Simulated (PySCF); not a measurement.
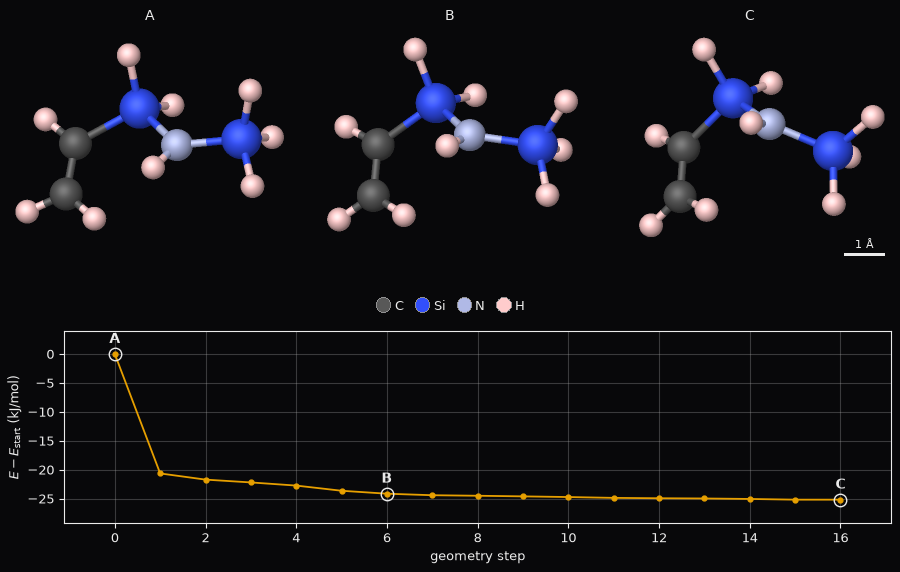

Frames of a relaxation of C2H9NSi2, marked on the history of the run. Style: ball-and-stick. Shown at a tilt.

The start comes from GFN2-xTB. Its atoms were then displaced at random by about 0.01 Å.

Theory: PBE0-D3(BJ)/def2-SVP geometry optimisation, gas phase in PySCF 2.14.0, density-fitted response routines. 

> What happens along the run?

The largest move after the best rigid fit is that of an H atom, 1.27 Å. Largest moves by element: H 1.27 Å, N 0.65 Å, Si 0.40 Å, C 0.36 Å. Near-neighbour distances that change, for instance: H–Si 1.441 → 1.492 Å, N–Si 1.696 → 1.739 Å, C–H 1.060 → 1.097 Å, H–Si 1.459 → 1.495 Å. Bond angles that change, for instance: N–Si–H 105.1° → 111.1°, Si–C–H 114.6° → 119.3°, H–Si–H 113.6° → 109.5°. Among other motions, groups turn about N–Si by about 60°, N–Si by about 35°. Over 16 geometry steps the energy falls by 25.2 kJ/mol. From step 0 to 6: an H atom moves most (0.69 Å), energy −24.1 kJ/mol. From step 6 to 16: an H atom moves most (0.60 Å), energy −1.03 kJ/mol.

| step | E − E(0), kJ/mol |
| --- | --- |
| 0 | 0.00 |
| 1 | -20.64 |
| 2 | -21.70 |
| 3 | -22.19 |
| 4 | -22.74 |
| 5 | -23.63 |
| 6 | -24.14 |
| 7 | -24.40 |
| 8 | -24.49 |
| 9 | -24.60 |
| 10 | -24.72 |
| 11 | -24.86 |
| 12 | -24.92 |
| 13 | -24.97 |
| 14 | -25.05 |
| 15 | -25.17 |
| 16 | -25.17 |

The PBE0-D3(BJ)/def2-SVP geometry optimisation behind this (14 atoms in its input) took 2.7 min of wall time on one thread of Arm Neoverse N1, with a peak memory of 0.52 GiB. The host was shared with other jobs, which can slow a run.
